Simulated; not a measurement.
# Te3As2 (quintuple layer): band gap by G0W0 on PBE

How far does one-shot GW move the PBE gap of Te3As2 (quintuple layer)?

Main program and level: unnamed code; PBE, then G0W0 on it, plane waves, PAW.

**1. The starting structure**

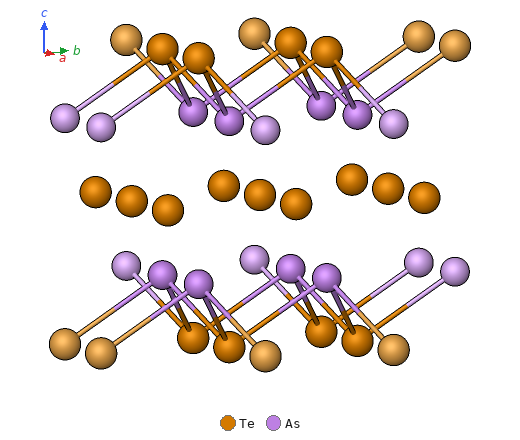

The starting structure, seen from the side, with the c axis up (tellurium orange, arsenic purple). 2×2×1 cells are drawn. Some periodic images of atoms are drawn too.

The cell holds 5 atoms: 3 Te and 2 As. Cell: a = 4.068 Å, b = 4.068 Å, c = 37.100 Å, α = 90.0°, β = 90.0°, γ = 120.0°. Vacuum lies along c.

As a file:

```cif
data_structure
_symmetry_space_group_name_H-M 'P 1'
_symmetry_Int_Tables_number 1
_cell_length_a 4.0680
_cell_length_b 4.0680
_cell_length_c 37.1000
_cell_angle_alpha 90.000
_cell_angle_beta 90.000
_cell_angle_gamma 120.000
_cell_volume 531.70
loop_
_atom_site_label
_atom_site_type_symbol
_atom_site_fract_x
_atom_site_fract_y
_atom_site_fract_z
_atom_site_occupancy
Te1 Te 0.00000 0.00000 0.50000 1
As2 As 0.33333 0.66667 0.55019 1
As3 As 0.66667 0.33333 0.44981 1
Te4 Te 0.66667 0.33333 0.59348 1
Te5 Te 0.33333 0.66667 0.40652 1
```

The structure was relaxed with PBE. The runs that relaxed it are not among those shown. Spin-orbit coupling is left out unless a step names it. The Coulomb interaction is cut off across the vacuum.

**2. Bands along the symmetry lines**

Levels along a band path, at the cheap level, show where the edges lie and whether the meshes to come will hold them.

This step: DFT, PBE, plane waves, PAW; PAW set soft_1.

Contents of input.yaml:

```yaml
crystal:
  lattice:
    - [4.0679918065, 0.0, 0.0]
    - [-2.0339959032, 3.5229842468, 0.0]
    - [0.0, 0.0, 37.1]
  atoms:
    - { symbol: Te, position: [0.0, 0.0, 0.5] }
    - { symbol: As, position: [0.3333333333, 0.6666666667, 0.5501909022] }
    - { symbol: As, position: [0.6666666667, 0.3333333333, 0.4498090978] }
    - { symbol: Te, position: [0.6666666667, 0.3333333333, 0.5934760859] }
    - { symbol: Te, position: [0.3333333333, 0.6666666667, 0.4065239141] }
  periodic: [true, true, false]
kpoints:
  mp_grid: { grid: [6, 6, 1] }
  band_path:
    path:
      - [0, 0, 0]
      - [0.5, 0, 0]
      - [0.3333333333333, 0.3333333333333, 0]
      - [0, 0, 0]
    npoints: 10
hamiltonian:
  xc: pbe
  pseudopotentials: { kind: paw, paw: { folder: soft_1 } }
scf:
  occupations: { method: fermi_dirac, width: 0.02 }
  n_extra_bands: 5
output:
  eigenvalues: true
  write_density: true
  write_potential: true
  elf: true
  volumetric_format: npy
```

Launch:

```
> dft run input.yaml --threads 4 --pin off --max-ram 17510MiB --backend cpu --events-out ev --progress --plain --runs-dir out
```

Numbers of over 12 decimals in the logs are rounded to 6 here.

What it wrote:

```text
scf.n_extra_bands = 5 over 39 filled bands (N_el = 78.0): the run solves 44 bands
Engine: dft, aarch64-unknown-linux-gnu
Pseudopotentials: kind: paw
Pseudopotential: Te, paw, valence charge 16, recommended cutoff 420 eV (normal), soft_1/Te.paw
Pseudopotential: As, paw, valence charge 15, recommended cutoff 420 eV (normal), soft_1/As.paw
Functional definition: PBE
  parameter kappa = 0.804
  parameter beta = 0.066725
  exchange = pbe_x(kappa = kappa, mu = beta*pi^2/3)
  correlation = pbe_c(beta = beta)
Crystal: 5 atoms, lattice volume = 531.698 Å³
Basis set: ecut = 420 eV, 10407 PW (Γ)
Bands: 44, of which v1, the nominal top of the filled ones, is band 39 counted from 1 (38 counted from 0)
Symmetry: 12 space group operations
Space group: P-3m1 (ITA 164), of the structure as read, at distance tolerance 8.1e-5 Å
k-points: 7 of 36
Non-local potential: Te, projectors of the file, l = 0: 2, l = 1: 2, l = 2: 2, l = 3: 1
Non-local potential: As, projectors of the file, l = 0: 2, l = 1: 2, l = 2: 3, l = 3: 1
PAW form: soft (Blöchl's): semilocal exchange-correlation on the pseudo side does not see the compensation charge
PAW one-centre angular grid: Te, 590 points (default); XC on 64 Gauss nodes
PAW one-centre angular grid: As, 590 points (default); XC on 64 Gauss nodes
Initial density: superposition of atomic densities (neutral atoms: chi_scale 0, normalization atom)
Initial wavefunctions: pseudopotential atomic-orbital guess
Functional: x = pbe(κ = 0.804, μ = 0.219515), c = pbe(β = 0.066725)
iter 1 solved again at ethr=5.21e-4 eV; its pass at ethr=3.10e-3 eV (dr2=4.07e-1 eV) is discarded
SCF iter   1: F=—  HF=-30652.456487 eV  |F-HF|=—  |Δ(HF+E_count)|=         —  Δρ=7.77e-3  dr2=4.12e-1  ethr=5.21e-4  ⟨swp⟩=2.0  Hψ=2151  notcnv=0
preconditioner: auto → Resta (q_TF=auto, 1.981 Å⁻¹)  ε∞=2.2  [insulator: Δε(μ)=0.883 eV  Ē_g=7.665 eV  σ=0.020 eV  W_gap=1.00  n_scr=88 (ndim 8)  ℏωp=8.5 eV  f_vac=0.707  D(μ)=0.00/eV (n_scr^D=0)  ε∞_Penn≈2.2  vacuum switching on, ρ_ref=4.3e-3 e/Å³]
SCF iter   2: F=—  HF=-30652.444869 eV  |F-HF|=—  |Δ(HF+E_count)|=   1.16e-2  Δρ=4.33e-3  dr2=2.87e-1  ethr=5.21e-4  ⟨swp⟩=4.0  Hψ=465  notcnv=0
SCF iter   3: F=—  HF=-30652.456258 eV  |F-HF|=—  |Δ(HF+E_count)|=   1.14e-2  Δρ=3.25e-3  dr2=3.62e-1  ethr=3.68e-4  ⟨swp⟩=4.0  Hψ=523  notcnv=0
SCF iter   4: F=—  HF=-30652.426959 eV  |F-HF|=—  |Δ(HF+E_count)|=   2.93e-2  Δρ=9.53e-4  dr2=4.93e-3  ethr=3.68e-4  ⟨swp⟩=3.3  Hψ=461  notcnv=0  defer=6
SCF iter   5: F=—  HF=-30652.427396 eV  |F-HF|=—  |Δ(HF+E_count)|=   4.37e-4  Δρ=2.02e-4  dr2=2.10e-4  ethr=6.32e-6  ⟨swp⟩=2.9  Hψ=465  notcnv=0  defer=6
SCF iter   6: F=—  HF=-30652.427473 eV  |F-HF|=—  |Δ(HF+E_count)|=   7.69e-5  Δρ=5.22e-5  dr2=1.24e-5  ethr=2.69e-7  ⟨swp⟩=3.7  Hψ=605  notcnv=0  defer=6
SCF iter   7: F=—  HF=-30652.427451 eV  |F-HF|=—  |Δ(HF+E_count)|=   2.12e-5  Δρ=1.42e-5  dr2=1.03e-6  ethr=1.58e-8  ⟨swp⟩=3.0  Hψ=666  notcnv=0  defer=6
SCF iter   8: F=-30652.427453 eV  HF=-30652.427453 eV  |F-HF|=4.14e-8  |Δ(HF+E_count)|=   1.32e-6  Δρ=3.39e-6  dr2=6.26e-8  ethr=1.28e-10  ⟨swp⟩=9.7  Hψ=1316  notcnv=0
SCF 1 converged in 8 iterations: F = -30652.427453 eV  dr2 = 6.26e-8
  greatest PAW one-centre occupation: 0.999 electrons in one spin orbital (limit 2), on the As atom at site 2 (counted from 0), in its partial waves of l = 2
NSCF: frozen V_eff on 31 k-points
WARN: The output density's exchange-correlation potential varies sharply where the density is thin. Do not read a vacuum level from v_tot or v_xc, or from such a field of the output density. On a cell that repeats whose density bears no net charge and no dipole along the vacuum's axis use v_es (v_loc + v_h of the components); under efield.dipole_correction with no amplitude use v_es + v_field, which holds any externa [...]
SCF converged after 8 iterations
Free energy (F): -30652.427453 eV
Harris-Foulkes:  -30652.427453 eV  (|F-HF|=4.14e-8)
Internal energy: -30652.427453 eV  (E = F + TS)
E sigma→0 (E₀):  -30652.427453 eV
Fermi energy:    -4.561750 eV
--- Per-component energies (eV) ---
  E_band       = -2350.977931
  E_kinetic    = 704.757602
  E_local      = -252293.746675  (includes V_loc(G=0)·N_el)
  E_nonlocal   = -588.991443
  E_hartree    = 125843.275477
  E_xc         = -505.655695
  E_vxc        = -449.648086  (∫ρ·V_xc dr)
  E_paw        = -18038.788520  (= ΣΔE_a)
  E_vpaw       = -1409.883062  (= ΣTr[D̂ρ^β])
  E_aug_tail   = 0.000256  (compensation charges beyond the density's cutoff)
  E_ewald      = 114226.721545
  E_smearing   = -0.000000  (= −TS)
  E_closure    = 0.000000  (closes the sum)
  Σ components = -30652.427453   (vs F -30652.427453, Δ=0.00e0)
--- Band table (eV; the first three rows and the last of 7) ---
  k-point 0: bands = [... 35 lower, -6.1273, -5.6531, -5.3035, -5.3035, -4.1545, -3.8460, -3.8460, -2.6363, ... 1 higher]
  k-point 1: bands = [... 35 lower, -6.6905, -5.5354, -5.1784, -5.0048, -3.8454, -3.4973, -3.3455, -2.2835, ... 1 higher]
  k-point 2: bands = [... 35 lower, -7.1146, -6.1664, -5.6087, -5.4288, -3.6901, -3.1676, -3.0231, -1.7435, ... 1 higher]
  k-point 6: bands = [... 35 lower, -7.9119, -6.4029, -5.5028, -5.5028, -3.4061, -2.7860, -2.7860, -1.4020, ... 1 higher]
```

Wall time 6.7 s (4 threads of Arm Neoverse V2, shared host); peak memory 0.96 GiB.

This step gave:

```
filled bands                    : 39
gap                             : 0.6528 eV
valence top at                  : k = (0.100, 0.100, 0.000)
conduction bottom at            : k = (0.100, 0.000, 0.000)
least direct gap                : 0.7360 eV
cell height                     : 37.1 Å
thickness between outer atoms   : 6.936 Å
ionisation potential (top face) : 4.901 eV
electron affinity (top face)    : 4.248 eV
```

The gap is indirect, with the least direct gap 0.08 eV higher.

Electronic bands along the path, in eV, zero at the top of the highest nominally filled band:

```
point  band 36  band 37  band 38  band 39  band 40  band 41  band 42  band 43
    Γ    -1.23    -0.75    -0.40    -0.40     0.75     1.06     1.06     2.26
    M    -2.33    -1.48    -0.94    -0.69     0.89     1.77     1.98     3.18
    K    -3.01    -1.50    -0.60    -0.60     1.50     2.12     2.12     3.50
    Γ    -1.23    -0.75    -0.40    -0.40     0.75     1.06     1.06     2.26
```

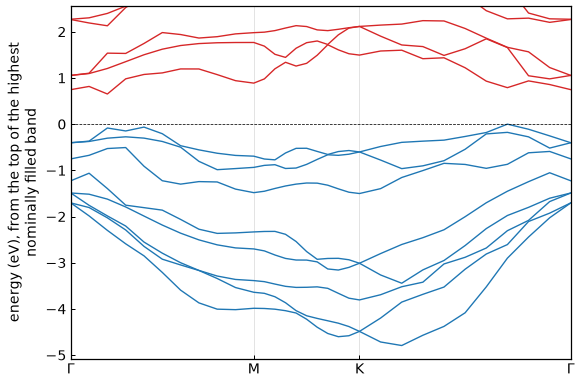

Electronic bands along the path; lines of filled and empty bands in two colours.

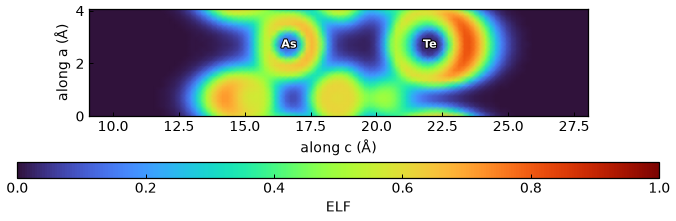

ELF in the ca plane at fractional y = 0.333, with atoms of As and Te within 0.2 Å of it. It is the smooth field of the valence electrons, not physical close to the nuclei. The far vacuum is left out of the map.

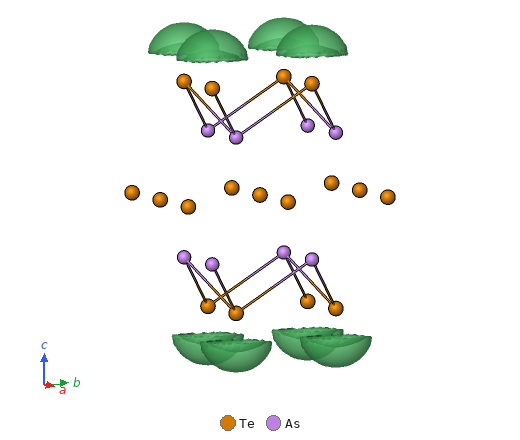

Surface of ELF = 0.73. 2×2×1 cells are drawn.

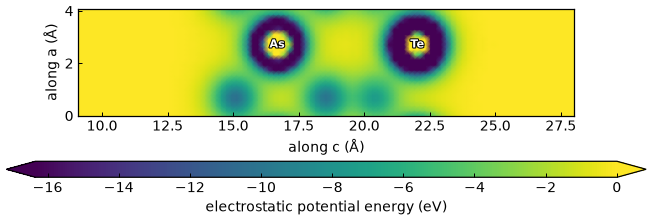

Electrostatic potential energy in the ca plane at fractional y = 0.333, with atoms of As and Te within 0.2 Å of it. With pseudopotentials it is smooth inside the atoms' cores, unlike the true potential. The far vacuum is left out of the map.

**3. G0W0 on the 6×6×1 mesh**

Now the one-shot GW correction: screening in the RPA, then the self-energy of the levels asked for. This step takes PAW set soft_1 files.

This step: G0W0 on PBE, plane waves, PAW; PAW set soft_1.

input.yaml, the sections that differ from step 2:

```yaml
kpoints:
  mp_grid: { grid: [6, 6, 1] }
scf:
  occupations: { method: fixed }
  convergence: { dr2_threshold: 1.0e-10 }
gw:
  n_empty_bands: 632
  ecut_chi: 65.0
  qp_bands: [v2, c2]
  qp_kpoints: band_edges
  screening: { model: contour_deformation }
# crystal, hamiltonian: as in step 2
# output: removed
```

What it wrote:

```text
[...]
Crystal: 5 atoms, lattice volume = 531.698 Å³
Basis set: ecut = 420 eV, 10407 PW (Γ)
Bands: 47, of which v1, the nominal top of the filled ones, is band 39 counted from 1 (38 counted from 0)
Symmetry: 12 space group operations
[...]
k-points: 7 of 36
[...]
SCF iter  12: F=-30652.427453 eV  HF=-30652.427453 eV  |F-HF|=1.93e-10  |Δ(HF+E_count)|=  2.55e-11  Δρ=3.73e-8  dr2=4.11e-11  ethr=1.00e-12  ⟨swp⟩=21.4  Hψ=1908  notcnv=0
SCF 1 converged in 12 iterations: F = -30652.427453 eV  dr2 = 4.11e-11
[...]
NSCF: frozen V_eff on 7 k-points
G₀W₀ screening: q 1/7
[... further progress lines ...]
SCF converged after 12 iterations
Free energy (F): -30652.427453 eV
[...]
Internal energy: -30652.427453 eV  (E = F + TS)
E sigma→0 (E₀):  -30652.427453 eV
Fermi energy:    -5.004499 eV
[...]
--- Band table (eV; the first three rows and the last of 7) ---
  k-point 0: bands = [... 35 lower, -6.1270, -5.6527, -5.3032, -5.3032, -4.1542, -3.8457, -3.8457, -2.6360, ... 4 higher]
  k-point 1: bands = [... 35 lower, -6.6902, -5.5351, -5.1781, -5.0045, -3.8451, -3.4970, -3.3452, -2.2832, ... 4 higher]
  k-point 2: bands = [... 35 lower, -7.1143, -6.1661, -5.6084, -5.4285, -3.6898, -3.1673, -3.0228, -1.7432, ... 4 higher]
  k-point 6: bands = [... 35 lower, -7.9116, -6.4026, -5.5025, -5.5025, -3.4058, -2.7857, -2.7857, -1.4017, ... 4 higher]
--- G₀W₀: contour deformation, 7 samples at zero and on the imaginary axis and 1 off it, 36 q-points, 632 empty bands' worth ---
  eigenvalues of the whole cell's RPA ε∞ on this k-mesh (on a slab, of 1 + 4πα/V) = 1.2517, 13.4841, 13.4841; static W/v taken at q = 0 is 0.234568
  gw.qp_kpoints: band_edges: 7 of 7 stored k-points solved, in 1 pass; an edge of the gap read off the rows below is read off those points alone
    ik  band        ε_KS         Σx   Σc(E_QP)       V_xc       Z   E_QP_lin       E_QP  E_QP is
     0    38     -5.3032   -15.0392     0.9241   -13.9833  0.7035    -5.4356    -5.4350  root
     0    39     -5.3032   -15.0392     0.9241   -13.9833  0.7035    -5.4356    -5.4350  root
     0    40     -4.1542   -10.5699    -3.0779   -13.8902  0.7201    -3.9098    -3.9118  root
     0    41     -3.8457   -11.1757    -2.4981   -13.8234  0.7034    -3.6954    -3.6961  root
     1    38     -5.1781   -15.2323     0.9551   -14.1577  0.7038    -5.2981    -5.2976  root
     1    39     -5.0045   -14.8057     0.6223   -14.1245  0.7058    -5.0636    -5.0634  root
     1    40     -3.8451   -10.6403    -2.9215   -13.7646  0.7126    -3.6408    -3.6422  root
     1    41     -3.4970   -11.1648    -2.7047   -14.0396  0.6997    -3.3258    -3.3268  root
     2    38     -5.6084   -13.9929     0.6502   -13.2567  0.6979    -5.6947    -5.6944  root
     2    39     -5.4285   -15.1169     1.1038   -13.8757  0.6991    -5.5666    -5.5659  root
     2    40     -3.6898   -10.1014    -3.0627   -13.3382  0.7115    -3.5145    -3.5156  root
     2    41     -3.1673   -10.9150    -2.9509   -14.0429  0.6934    -2.9890    -2.9903  root
     3    38     -5.8365   -14.4940     1.1146   -13.2274  0.6896    -5.9895    -5.9884  root
     3    39     -5.5939   -15.0748     1.1943   -13.7330  0.6957    -5.7423    -5.7414  root
     3    40     -4.0125    -9.7357    -2.9195   -12.7847  0.7130    -3.8826    -3.8832  root
     3    41     -3.1330   -10.7297    -3.0065   -13.9072  0.6935    -2.9607    -2.9621  root
     4    38     -5.4444   -14.3110     0.6993   -13.5294  0.6998    -5.5270    -5.5267  root
     4    39     -5.1674   -14.8147     0.6743   -14.0609  0.7043    -5.2471    -5.2469  root
     4    40     -3.6802   -10.7397    -2.7752   -13.6891  0.7089    -3.5049    -3.5059  root
     4    41     -3.2683   -10.1488    -3.0789   -13.3847  0.6990    -3.1102    -3.1112  root
     5    38     -5.6862   -14.8073     1.1839   -13.4783  0.6923    -5.8323    -5.8314  root
     5    39     -5.3152   -14.7257     0.7908   -13.8474  0.7016    -5.4030    -5.4027  root
     5    40     -3.7556    -9.9417    -2.8491   -12.9164  0.7096    -3.6294    -3.6299  root
     5    41     -2.9545   -10.2294    -3.2522   -13.6571  0.6901    -2.7776    -2.7789  root
     6    38     -5.5025   -14.6717     1.0127   -13.5402  0.6971    -5.6219    -5.6213  root
     6    39     -5.5025   -14.6717     1.0127   -13.5402  0.6971    -5.6219    -5.6213  root
     6    40     -3.4058    -9.6482    -3.1483   -12.9499  0.7051    -3.2515    -3.2524  root
     6    41     -2.7857   -10.2681    -3.3332   -13.7840  0.6857    -2.6012    -2.6030  root
```

The job ended after 8.7 min (4 threads; peak memory 5.5 GiB; 34 min of CPU time).

This step gave:

- bands summed: 671
- plane waves in the screening matrix: 655
- q-points in the mesh: 36
- G0W0 gap on the mesh: 1.152 eV
- k of the valence top: 0, 0.1667, 0
- k of the conduction bottom: 0, 0, 0
- starting gap on the mesh: 0.8503 eV
- Z at the valence top: 0.7058
- Z at the conduction bottom: 0.7201
- least direct G0W0 gap on the computed points: 1.421 eV

The gap on the mesh goes from 0.85 eV to 1.15 eV, a correction of +0.30 eV. Between the two edge states, bare exchange in place of the xc potential would open the gap by 4.00 eV, and correlation takes back 3.70 eV. The start differs from the 0.65 eV found before because this mesh misses an edge.

[end of part 1 of 2]

[Paths, hosts, dates, memory and timing lines, banners, echoed tables and standing remarks are left out of the program output.]

[Logs are printed without paths, hosts, clocks, repeated set-up lines and the standing remarks that a program may print on its own settings, such as how far it seeks lower states.]

[Runs of the session that timed out or met a known fault of the program may be left out.]

[Cells called generated may have been cut or substituted from an entry of the Crystallography Open Database or the Materials Project.]

[Hosts, paths, dates, database ids (printed as entryN), source tags and the programs' standing remarks are cut or masked in the printed files.]
